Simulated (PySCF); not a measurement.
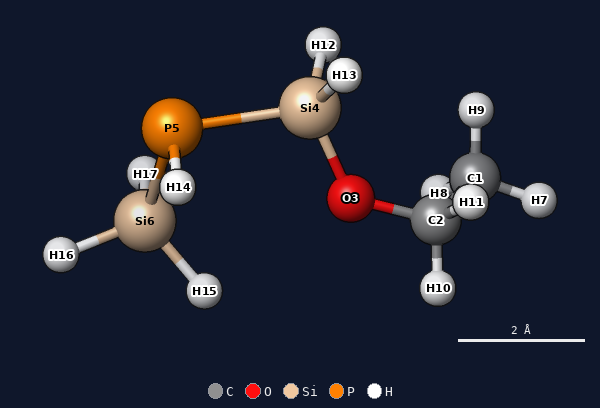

Figure 1. The input geometry (ball-and-stick view, seen at a tilt; atoms are numbered from 1 in the order of the input). Bond lengths as drawn: C–C 1.52 Å, C–H 1.09 to 1.10 Å, C–O 1.40 Å, H–P 1.38 Å, H–Si 1.46 to 1.47 Å, O–Si 1.62 Å and P–Si 2.23 Å.

Excited-state calculation, with input and output: C₂H₁₁OPSi₂

The run: excited-state calculation of C₂H₁₁OPSi₂, SMILES CCO[SiH2]P[SiH3]. Method and program: TDDFT HCTH407/6-311+G(2d,p), vertical, gas phase, core orbitals frozen in the response (PySCF 2.14.0).

The geometry comes from this level: GFN2-xTB. It belongs to a series of runs on one base structure; here: HCTH407/6-311+G(2d,p); 3 states; conv 1e-08.

## Output
```
final grid: 128496 points
cycle   1  E = -1078.4539025150  dE =  2.842e-01  |g| = 8.609e-01  |ddm| = 3.322e+00
cycle   2  E = -1077.7490804708  dE =  7.048e-01  |g| = 1.997e+00  |ddm| = 4.025e+00
cycle   3  E = -1078.5847741385  dE = -8.357e-01  |g| = 2.468e-01  |ddm| = 3.743e+00
cycle   4  E = -1078.5961662663  dE = -1.139e-02  |g| = 1.312e-01  |ddm| = 3.748e-01
cycle   5  E = -1078.6003799163  dE = -4.214e-03  |g| = 1.944e-02  |ddm| = 1.382e-01
cycle   6  E = -1078.6004762570  dE = -9.634e-05  |g| = 5.010e-03  |ddm| = 2.868e-02
cycle   7  E = -1078.6004817420  dE = -5.485e-06  |g| = 1.894e-03  |ddm| = 7.147e-03
cycle   8  E = -1078.6004826365  dE = -8.945e-07  |g| = 4.370e-04  |ddm| = 2.244e-03
cycle   9  E = -1078.6004826801  dE = -4.362e-08  |g| = 1.043e-04  |ddm| = 5.969e-04
cycle  10  E = -1078.6004826829  dE = -2.721e-09  |g| = 4.282e-05  |ddm| = 2.369e-04
converged SCF energy = -1078.6004826829

Static polarisability (au): isotropic 112.772, principal 93.061 112.999 132.256

Singlet excitations
state   eV       nm        f      main configurations
  1   5.2514    236.1   0.01241   H->L 0.96
  2   5.5732    222.5   0.04798   H->L+1 0.95
  3   5.7388    216.0   0.05306   H->L+2 0.82

Triplet excitations (Tamm-Dancoff, eV): 5.0090 5.3339
```

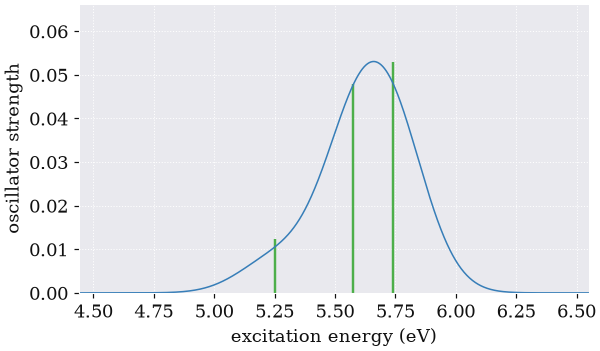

Figure 2. Computed excitations as sticks (degenerate states added up, dark ones marked on the axis), with a Gaussian envelope of 0.35 eV full width at half maximum, scaled to the tallest. Of the 3 states the lowest lies at 5.25 eV (f = 0.012); the strongest line is at 5.74 eV, or 216 nm (f = 0.053).

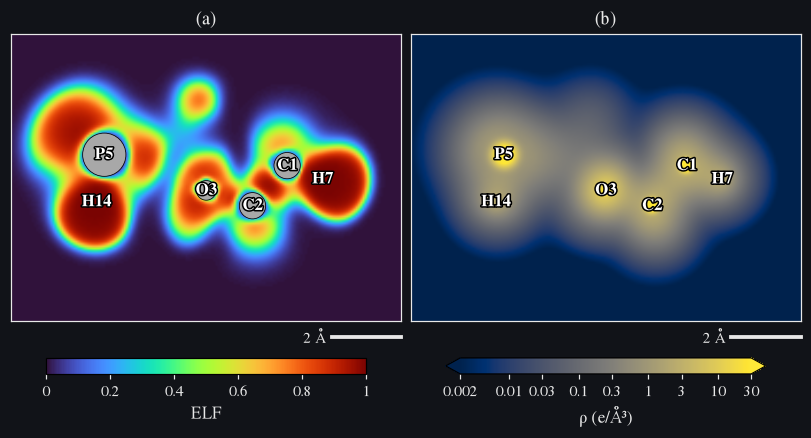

Figure 3. (a) ELF; (b) total electron density on the plane of atoms C2, C1 and H7. Grey discs, where drawn, cover atomic cores. P–H (1.38 Å): ρ at the midpoint is about 1.1 e/Å³; the ELF climbs to about 1 towards the hydrogen.

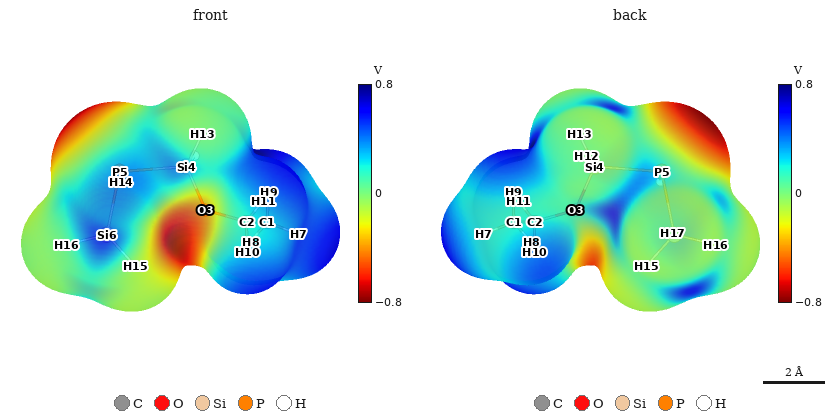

Figure 4. The electrostatic potential painted on the density surface at 0.001 e/bohr³, seen at a tilt and from behind; the colour scale runs from red (negative) to blue (positive). Its dipole moment is 2.10 D.

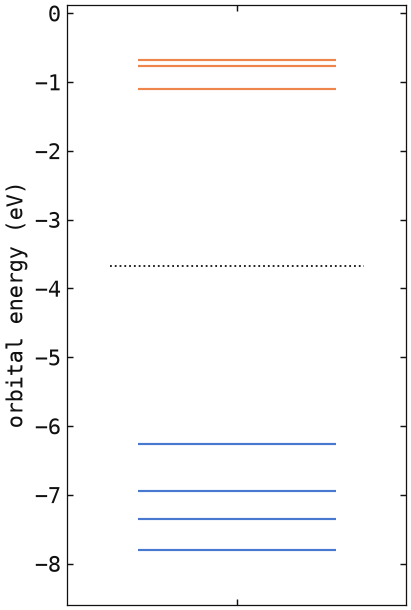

Figure 5. Orbital energies near the frontier; the dotted line parts filled from empty levels, and levels within 0.02 eV of each other stand side by side. Highest filled −6.26 eV, lowest empty −1.10 eV, 5.16 eV apart.

This output came from the following input.

## Input
```
{"job": {"kind": "uv", "xc": "HCTH407", "basis": "6-311+G(2d,p)", "nstates": 3, "ntriplets": 2, "tda": false, "scf": {"conv": 1e-08}}, "charge": 0, "multiplicity": 1}
C     -2.389101    -0.300183    -0.900202
C     -1.823538     0.499807     0.261643
O     -0.449302     0.279963     0.442570
Si     0.308624    -1.072449     0.906873
P      2.466708    -0.561982     1.089443
Si     2.786920     0.813377    -0.634061
H     -3.430448    -0.034358    -1.059829
H     -1.825191    -0.088424    -1.805074
H     -2.321831    -1.363921    -0.687632
H     -1.938995     1.572831     0.075427
H     -2.356390     0.244087     1.184536
H      0.179512    -2.160685    -0.066768
H     -0.196353    -1.536975     2.202825
H      2.301179     0.436988     2.023260
H      1.757427     1.838744    -0.815133
H      4.073419     1.471656    -0.396066
H      2.850361    -0.026446    -1.831722
```

The first line tells a small driver script what to run in PySCF; the rest is the geometry in Å.

Launched with:
```bash
OMP_NUM_THREADS=1 python <driver script> task.json out
```

## Key numbers

| quantity | value |
| --- | --- |
| outcome | converged |
| total energy | −1078.600483 hartree |
| HOMO | −6.26 eV |
| LUMO | −1.10 eV |
| dipole moment | 2.10 D |
| mean polarisability | 112.77 a.u. |
| lowest singlet excitation | 5.25 eV |
| hardware | 1 CPU thread, shared host |
| wall time | 48 s |
| peak memory | 0.87 GiB |

## Notes

Settings chosen away from the usual ones: HCTH407/6-311+G(2d,p); 3 states; conv 1e-08.

Hardware used: one thread of Arm Neoverse V2. The machine was shared with other jobs.
